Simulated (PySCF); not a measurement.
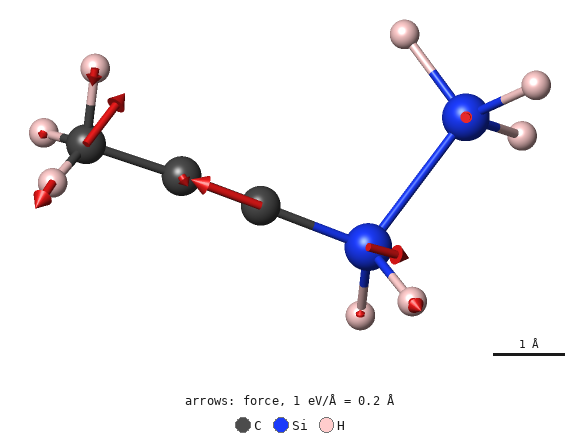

Starting geometry of C3H8Si2 with the computed forces as red arrows. A ball-and-stick model, seen from a free direction.

The start comes from GFN2-xTB. Its atoms were then displaced at random by about 0.03 Å.

Theory: PySCF 2.14.0, density-fitted response routines, PBE0-D3(BJ)/def2-SVP geometry optimisation, gas phase. 

> Is this structure relaxed? If not, where do the atoms go?

It isn't relaxed: the largest force vector, on a C atom, is 5.50 eV/Å. The final displacements have little in common with the starting forces (cosine between the two patterns 0.08). After 12 geometry steps the energy has fallen by 56.7 kJ/mol. The largest move after the best rigid fit is that of an H atom, 0.93 Å. By element the largest moves are H 0.93 Å, Si 0.19 Å, C 0.16 Å. Some distances before and after: C–Si 1.699 → 1.826 Å, C–H 1.029 → 1.101 Å, H–Si 1.427 → 1.495 Å, C–H 1.151 → 1.101 Å. Bond angles that change, for instance: Si–Si–H 116.9° → 110.0°, H–C–H 114.6° → 107.9°, C–C–H 117.0° → 111.0°. Among other motions, groups turn about Si–Si by about 40°.

The PBE0-D3(BJ)/def2-SVP geometry optimisation behind this (13 atoms in its input) took 98 s on one thread of Arm Neoverse N1, with a peak memory of 0.48 GiB. The host was shared with other jobs, which can slow a run.
